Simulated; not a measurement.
# Sn4IrPb: a short molecular-dynamics run

What does Sn4IrPb do over 40 steps of 0.5 fs under a Langevin thermostat at 300 K? The cell is an amorphous cell of 12 atoms, taken as it stands, without a relaxation.

Method: DFT PBE, plane waves, PAW, scalar-relativistic, no spin polarisation.

### 1 Starting point

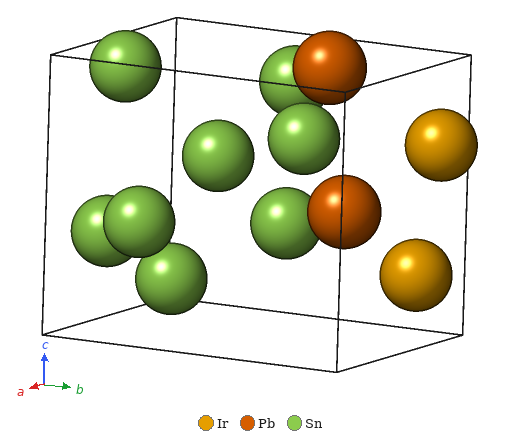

The starting structure, seen slightly off an axis (iridium amber, lead orange, tin green). Each atom of the cell is drawn once.

Coordinates:

```
CELL_PARAMETERS angstrom
7.32279 1.33189 -0.08592
0.23215 7.39050 -0.75043
-0.49073 0.23962 5.89640
ATOMIC_POSITIONS crystal
Ir 0.14701 0.95857 0.67766
Ir 0.06621 0.85259 0.18819
Pb 0.43291 0.69412 0.95628
Pb 0.49160 0.78283 0.46134
Sn 0.29944 0.12393 0.10912
Sn 0.14616 0.45805 0.83808
Sn 0.68611 0.06471 0.32343
Sn 0.86542 0.18574 0.95133
Sn 0.61222 0.40150 0.62685
Sn 0.97173 0.29280 0.42433
Sn 0.26249 0.49169 0.35143
Sn 0.83395 0.78346 0.76863
```

### 2 Molecular dynamics

Contents of input.yaml:

```yaml
crystal:
  lattice:
    - [7.322787, 1.331889, -0.085924]
    - [0.232148, 7.390498, -0.750429]
    - [-0.490732, 0.23962, 5.896404]
  atoms:
    - { symbol: Ir, position: [0.147009, 0.958575, 0.677657] }
    - { symbol: Ir, position: [0.06621, 0.85259, 0.188192] }
    - { symbol: Pb, position: [0.43291, 0.694123, 0.956277] }
    - { symbol: Pb, position: [0.491601, 0.782831, 0.461342] }
    - { symbol: Sn, position: [0.299443, 0.123926, 0.109125] }
    - { symbol: Sn, position: [0.146156, 0.458054, 0.838078] }
    - { symbol: Sn, position: [0.686106, 0.064706, 0.323431] }
    - { symbol: Sn, position: [0.865419, 0.185745, 0.951326] }
    - { symbol: Sn, position: [0.612223, 0.401503, 0.626848] }
    - { symbol: Sn, position: [0.971731, 0.292796, 0.424328] }
    - { symbol: Sn, position: [0.262495, 0.491692, 0.351429] }
    - { symbol: Sn, position: [0.833946, 0.783462, 0.768627] }
kpoints:
  mp_grid: { grid: [2, 2, 3] }
magnetization:
  spin_polarized: false
scf:
  occupations: { method: fermi_dirac, width: 0.05 }
hamiltonian:
  pseudopotentials: { kind: paw, source: jth }
  xc: pbe
basis:
  ecutwfc: 420
  ecutrho_ratio: 4
md:
  timestep: 0.5
  n_steps: 40
  ensemble: nvt_langevin
  temperature: 300.0
  initial_velocities: maxwell_boltzmann
  seed: 300728
```

The run is started by

```sh
$ dft run input.yaml --threads 2 --pin off --max-ram 2560MiB --backend cpu --events-out ev --progress --plain --runs-dir out
```

The program printed, shortened:

```text
Warning: md: disabling space-group detection — thermal motion breaks the input geometry's symmetry, so no spatial operation reduces the k-mesh or symmetrises the density; time reversal is kept, so that k and −k are solved as one point where they differ and the mesh holds both, and exact [...]
Warning: basis.ecutwfc = 420 eV is below the records' recommended 6600 eV, and the density's cutoff is lower with it unless basis.ecutrho_ratio is high enough to keep the records' density cutoff: compare with a run at a higher cutoff
Warning: basis.ecutrho_ratio = 4 (ecutrho = 1680 eV) is below the records' recommended 26400 eV
Warning: <dir> the checks of this Ir dataset prove no rule for summing its radial tables, as where they were carried onto another mesh than they were made on, and Gregory's rule is taken, under which a leading mesh point left out moves its sums only by what lay on the interval it spanned. [...]
Warning: <dir> the checks of this Pb dataset prove no rule for summing its radial tables, as where they were carried onto another mesh than they were made on, and Gregory's rule is taken, under which a leading mesh point left out moves its sums only by what lay on the interval it spanned. [...]
Warning: <dir> the checks of this Sn dataset prove no rule for summing its radial tables, as where they were carried onto another mesh than they were made on, and Gregory's rule is taken, under which a leading mesh point left out moves its sums only by what lay on the interval it spanned. [...]
Warning: RAYON_NUM_THREADS=2 ignored (pool sized by the plan → 2); use --threads N
[...]
Pseudopotentials: kind: paw
Pseudopotential: Ir, paw, valence charge 15, recommended cutoff 720 eV (normal), Ir.paw
Pseudopotential: Pb, paw, valence charge 14, recommended cutoff 1800 eV (normal), Pb.paw
Pseudopotential: Sn, paw, valence charge 14, recommended cutoff 6600 eV (normal), Sn.paw
Functional definition: PBE
[...]
Crystal: 12 atoms, lattice volume = 318.775 Å³
Basis set: ecut = 420 eV, 6241 PW (Γ), exchange–correlation on 100×100×80 points (8 copies of the dense FFT grid, shifted against one another)
Bands: 102, of which v1, the nominal top of the filled ones, is band 85 counted from 1 (84 counted from 0)
Symmetry: 1 space group operations
k-points: 8 of 12 (time reversal used)
[...]
SCF iter   1: F=—  HF=-94121.191276 eV  |F-HF|=—  |Δ(HF+E_count)|=         —  Δρ=6.13e-2  dr2=3.54e1  ethr=3.10e-3  ⟨swp⟩=8.0  Hψ=4699  notcnv=0  defer=8
[...]
SCF iter  11: F=-94117.098935 eV  HF=-94117.098935 eV  |F-HF|=1.46e-9  |Δ(HF+E_count)|=   1.55e-8  Δρ=7.61e-7  dr2=3.17e-9  ethr=7.06e-12  ⟨swp⟩=8.2  Hψ=4520  notcnv=0
```

### 3 The output, continued

Output, continued, shortened:

```text
[...]
md step     0: t =     0.00 fs  T =   275.0 K  F+E_penalty+E_count = -94117.09893529 eV  E_kin = 0.426558 eV  (11 SCF iters)
[...]
md step    10: t =     5.00 fs  T =   323.4 K  F+E_penalty+E_count = -94117.10446947 eV  E_kin = 0.501668 eV  (4 SCF iters)
[...]
md step    20: t =    10.00 fs  T =   360.0 K  F+E_penalty+E_count = -94117.13975034 eV  E_kin = 0.558462 eV  (4 SCF iters)
[...]
md step    30: t =    15.00 fs  T =   403.0 K  F+E_penalty+E_count = -94117.19828806 eV  E_kin = 0.625070 eV  (5 SCF iters)
[...]
md step    39: t =    19.50 fs  T =   398.8 K  F+E_penalty+E_count = -94117.26259716 eV  E_kin = 0.618664 eV  (3 SCF iters)
[...]
md step    40: t =    20.00 fs  T =   404.0 K  F+E_penalty+E_count = -94117.27040030 eV  E_kin = 0.626625 eV  (5 SCF iters)
SCF converged after 5 iterations
Free energy (F): -94117.270400 eV
[...]
E sigma→0 (E₀):  -94117.242729 eV
Entropy (-TS):   -0.055342 eV (-4.612 meV/atom)
Fermi energy:    10.921286 eV
[...]
--- Forces (eV/Å), atoms counted from 1 ---
  atom   1  Ir    -0.78974082    -0.10297770     0.44414594
  atom   2  Ir     0.27650978     0.75088019    -0.19814937
  atom   3  Pb    -0.64098211     0.38448369     0.01797071
  atom   4  Pb    -0.76867451     0.97004437     0.12068633
  atom   5  Sn    -0.57307568    -1.14029898    -1.03879969
  atom   6  Sn    -0.10446277     0.24757314     0.23047836
  atom   7  Sn     0.63143077    -1.17321008    -0.04448434
  atom   8  Sn     1.09288738    -0.80974874    -0.16916500
[...]
--- MD trajectory: 40 steps, t = 0.0 → 20.0 fs ---
  final state: T = 404.0 K   F+E_penalty+E_count = -94117.27040030 eV   E_kin = 0.626625 eV
```

Run time: 4.9 min. Hardware: 2 threads of Arm Neoverse V2, shared host; peak memory 0.78 GiB.

### 4 Frames and traces

One step in 3; energies are changes from step 0; msd is the mean square displacement from the start, the centre of mass held:

```tsv
time (fs)	T (K)	potential energy change (meV/atom)	msd Sn (Å²)	msd Pb (Å²)	msd Ir (Å²)
0.0	275	0.0	0.000	0.000	0.000
1.5	296	0.0	0.000	0.000	0.000
3.0	298	0.0	0.000	0.000	0.000
4.5	312	-0.3	0.000	0.000	0.000
6.0	340	-0.9	0.000	0.000	0.000
7.5	338	-1.7	0.000	0.000	0.000
9.0	361	-2.7	0.001	0.000	0.000
10.5	344	-3.8	0.001	0.000	0.000
12.0	358	-5.1	0.001	0.000	0.000
13.5	392	-6.6	0.001	0.000	0.000
15.0	403	-8.3	0.002	0.001	0.001
16.5	392	-10.0	0.002	0.001	0.001
18.0	400	-11.8	0.003	0.001	0.001
19.5	399	-13.6	0.003	0.001	0.001
20.0	404	-14.3	0.003	0.001	0.001
```

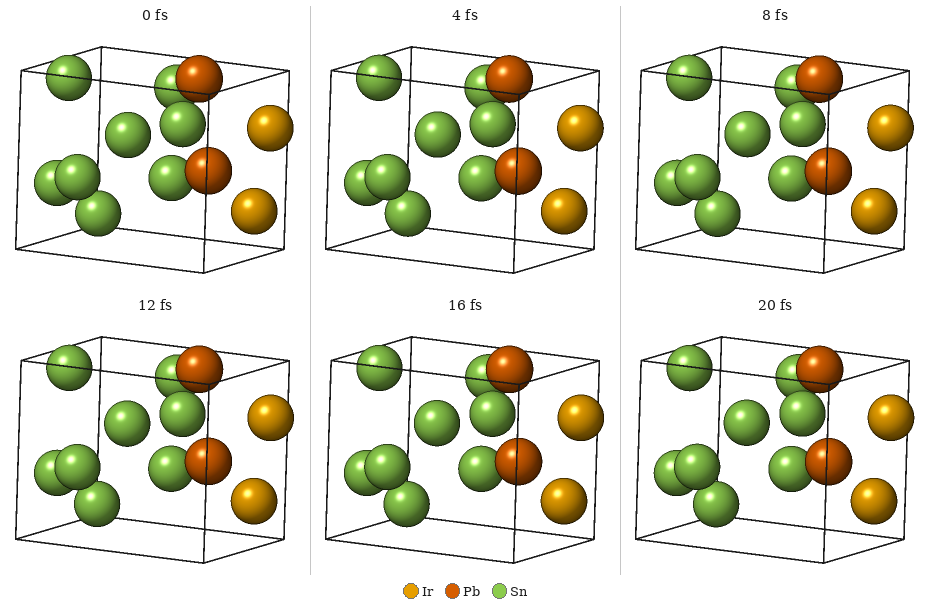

The system at six times, viewed slightly off an axis. Each atom of the cell is drawn once. Atoms are followed across the cell's faces.

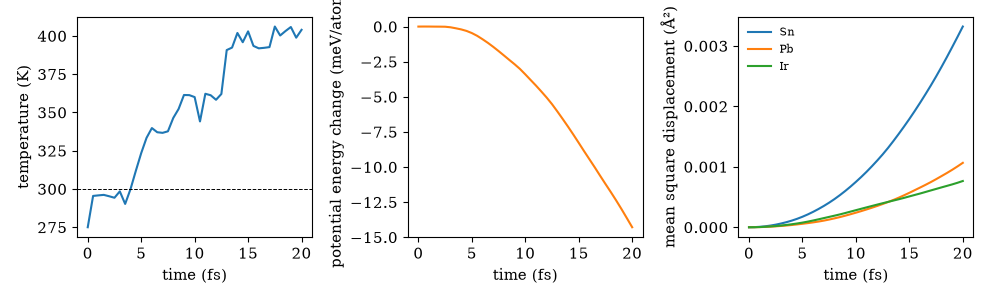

Traces against time; each panel has its own scale. The dashed line is the set temperature.

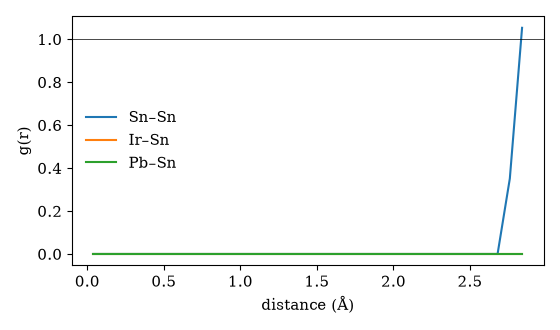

Pair distribution functions over the second half of the run, in bins of 0.08 Å, lightly smoothed, out to 2.9 Å.

### 5 Frames from the trajectory

Extended XYZ, with forces in eV/Å:

```xyz
12
Lattice="7.323 1.332 -0.086 0.232 7.390 -0.750 -0.491 0.240 5.896" Properties=species:S:1:pos:R:3:forces:R:3 pbc="T T T" time_fs=2.5 T=294 dE=-0.0001
Ir    0.968    7.446    3.266   -0.807   -0.092    0.463
Ir    0.588    6.432    0.464    0.310    0.753   -0.151
Pb    2.860    5.936    5.079   -0.675    0.515    0.097
Pb    3.555    6.550    2.086   -0.953    1.144   -0.051
Sn    2.175    1.340    0.523   -0.457   -1.475   -1.034
Sn    0.758    3.781    4.585   -0.365    0.287    0.130
Sn    4.884    1.472    1.800    0.688   -1.059   -0.111
Sn    5.915    2.759    5.398    0.961   -0.640   -0.422
Sn    4.271    3.929    3.353   -0.012   -0.595    0.109
Sn    6.977    3.559    2.199    0.766   -0.700    0.459
Sn    1.863    4.065    1.676   -1.100    0.993   -0.377
Sn    5.912    7.083    3.872    1.643    0.868    0.889
12
Lattice="7.323 1.332 -0.086 0.232 7.390 -0.750 -0.491 0.240 5.896" Properties=species:S:1:pos:R:3:forces:R:3 pbc="T T T" time_fs=5.0 T=323 dE=-0.0055
Ir    0.970    7.450    3.269   -0.806   -0.093    0.460
Ir    0.585    6.429    0.464    0.308    0.757   -0.159
Pb    2.857    5.936    5.076   -0.680    0.505    0.083
Pb    3.555    6.548    2.082   -0.945    1.118   -0.031
Sn    2.182    1.337    0.520   -0.469   -1.457   -1.038
Sn    0.750    3.781    4.584   -0.335    0.290    0.140
Sn    4.888    1.475    1.801    0.685   -1.078   -0.106
Sn    5.918    2.765    5.398    0.982   -0.672   -0.397
Sn    4.272    3.925    3.362   -0.059   -0.555    0.055
Sn    6.980    3.560    2.200    0.752   -0.709    0.460
Sn    1.862    4.061    1.671   -1.055    1.008   -0.350
Sn    5.912    7.082    3.872    1.622    0.888    0.884
12
Lattice="7.323 1.332 -0.086 0.232 7.390 -0.750 -0.491 0.240 5.896" Properties=species:S:1:pos:R:3:forces:R:3 pbc="T T T" time_fs=7.5 T=338 dE=-0.0209
Ir    0.971    7.454    3.272   -0.804   -0.093    0.456
Ir    0.583    6.427    0.463    0.304    0.759   -0.166
Pb    2.855    5.936    5.073   -0.683    0.488    0.074
Pb    3.554    6.548    2.078   -0.931    1.088   -0.013
Sn    2.190    1.333    0.516   -0.485   -1.428   -1.042
Sn    0.741    3.781    4.584   -0.299    0.291    0.150
Sn    4.892    1.478    1.803    0.685   -1.093   -0.101
Sn    5.921    2.770    5.398    1.001   -0.699   -0.364
Sn    4.273    3.920    3.372   -0.106   -0.516   -0.001
Sn    6.983    3.561    2.200    0.731   -0.723    0.458
Sn    1.860    4.057    1.666   -1.007    1.021   -0.323
Sn    5.913    7.082    3.873    1.592    0.904    0.873
12
Lattice="7.323 1.332 -0.086 0.232 7.390 -0.750 -0.491 0.240 5.896" Properties=species:S:1:pos:R:3:forces:R:3 pbc="T T T" time_fs=10.0 T=360 dE=-0.0408
Ir    0.972    7.458    3.274   -0.802   -0.093    0.452
Ir    0.582    6.425    0.464    0.301    0.759   -0.172
Pb    2.852    5.937    5.070   -0.683    0.470    0.066
Pb    3.553    6.548    2.074   -0.909    1.056    0.007
Sn    2.199    1.328    0.514   -0.504   -1.388   -1.046
Sn    0.732    3.782    4.585   -0.263    0.288    0.160
Sn    4.898    1.481    1.804    0.679   -1.115   -0.091
Sn    5.926    2.775    5.399    1.019   -0.722   -0.342
Sn    4.275    3.915    3.381   -0.157   -0.473   -0.055
Sn    6.986    3.561    2.200    0.718   -0.729    0.460
Sn    1.857    4.054    1.662   -0.955    1.029   -0.296
Sn    5.915    7.082    3.875    1.556    0.918    0.857
12
Lattice="7.323 1.332 -0.086 0.232 7.390 -0.750 -0.491 0.240 5.896" Properties=species:S:1:pos:R:3:forces:R:3 pbc="T T T" time_fs=12.5 T=362 dE=-0.0663
Ir    0.973    7.462    3.275   -0.799   -0.094    0.450
Ir    0.582    6.423    0.464    0.296    0.759   -0.179
Pb    2.850    5.938    5.067   -0.675    0.449    0.052
Pb    3.551    6.548    2.070   -0.881    1.028    0.034
Sn    2.206    1.321    0.512   -0.525   -1.338   -1.049
Sn    0.724    3.784    4.586   -0.226    0.280    0.174
Sn    4.904    1.483    1.803    0.672   -1.131   -0.078
Sn    5.931    2.781    5.398    1.040   -0.744   -0.307
Sn    4.277    3.909    3.391   -0.209   -0.431   -0.116
Sn    6.989    3.563    2.202    0.700   -0.741    0.454
Sn    1.855    4.052    1.657   -0.904    1.029   -0.270
Sn    5.917    7.082    3.878    1.512    0.935    0.836
12
Lattice="7.323 1.332 -0.086 0.232 7.390 -0.750 -0.491 0.240 5.896" Properties=species:S:1:pos:R:3:forces:R:3 pbc="T T T" time_fs=15.0 T=403 dE=-0.0994
Ir    0.972    7.466    3.276   -0.796   -0.097    0.448
Ir    0.581    6.421    0.464    0.290    0.756   -0.187
Pb    2.847    5.939    5.065   -0.665    0.429    0.039
Pb    3.548    6.548    2.067   -0.845    1.007    0.063
Sn    2.213    1.313    0.509   -0.541   -1.277   -1.045
Sn    0.715    3.786    4.588   -0.189    0.273    0.190
Sn    4.911    1.485    1.802    0.658   -1.150   -0.068
Sn    5.936    2.787    5.397    1.060   -0.767   -0.263
Sn    4.279    3.905    3.401   -0.264   -0.391   -0.182
Sn    6.993    3.563    2.205    0.686   -0.751    0.443
Sn    1.851    4.051    1.654   -0.855    1.018   -0.250
Sn    5.918    7.083    3.882    1.461    0.950    0.811
12
Lattice="7.323 1.332 -0.086 0.232 7.390 -0.750 -0.491 0.240 5.896" Properties=species:S:1:pos:R:3:forces:R:3 pbc="T T T" time_fs=17.5 T=406 dE=-0.1345
Ir    0.972    7.469    3.278   -0.793   -0.100    0.447
Ir    0.581    6.420    0.464    0.283    0.754   -0.193
Pb    2.844    5.938    5.062   -0.655    0.409    0.031
Pb    3.544    6.548    2.064   -0.805    0.990    0.089
Sn    2.219    1.305    0.507   -0.555   -1.211   -1.041
Sn    0.706    3.788    4.589   -0.148    0.262    0.212
Sn    4.918    1.487    1.801    0.643   -1.166   -0.056
Sn    5.941    2.794    5.395    1.077   -0.789   -0.218
Sn    4.281    3.900    3.411   -0.312   -0.357   -0.250
Sn    6.997    3.562    2.208    0.669   -0.764    0.433
Sn    1.846    4.051    1.651   -0.807    1.004   -0.236
Sn    5.921    7.084    3.887    1.404    0.967    0.782
12
Lattice="7.323 1.332 -0.086 0.232 7.390 -0.750 -0.491 0.240 5.896" Properties=species:S:1:pos:R:3:forces:R:3 pbc="T T T" time_fs=20.0 T=404 dE=-0.1715
Ir    0.973    7.472    3.280   -0.790   -0.103    0.444
Ir    0.580    6.420    0.465    0.277    0.751   -0.198
Pb    2.841    5.939    5.060   -0.641    0.384    0.018
Pb    3.541    6.548    2.060   -0.769    0.970    0.121
Sn    2.225    1.296    0.505   -0.573   -1.140   -1.039
Sn    0.696    3.791    4.590   -0.104    0.248    0.230
Sn    4.924    1.488    1.799    0.631   -1.173   -0.044
Sn    5.947    2.800    5.393    1.093   -0.810   -0.169
Sn    4.283    3.897    3.420   -0.362   -0.326   -0.318
Sn    7.001    3.560    2.212    0.655   -0.776    0.419
Sn    1.842    4.051    1.647   -0.761    0.988   -0.217
Sn    5.924    7.084    3.892    1.345    0.987    0.753
```

### 6 Summary of results

```
                                    quantity                            value
                                      length               40 steps of 0.5 fs
            temperature, first and last step                    275 and 404 K
                    temperature, second half    mean 387 K, from 344 to 406 K
               potential energy, second half       -8 meV/atom from the start
       mean square displacement, second half  Sn 0.002, Pb 0.001, Ir 0.001 Å²
bonds among non-metal atoms formed or broken                                0
```

In words: Against a set 300 K the second half averages 387 K, going from 360 to 404 K over that half; the potential energy of that half lies 8 meV/atom under the start, and the run is not yet in equilibrium. Over the second half Sn atoms stand 0.0 Å (root mean square) from where they began, and the farthest move is 0.1 Å. Settings off the usual here: hamiltonian.pseudopotentials, basis.ecutrho_ratio. Averages from a run of 20 fs with 12 atoms are rough. The cutoff lies under what these potentials recommend, so forces and energies are not converged in the basis.
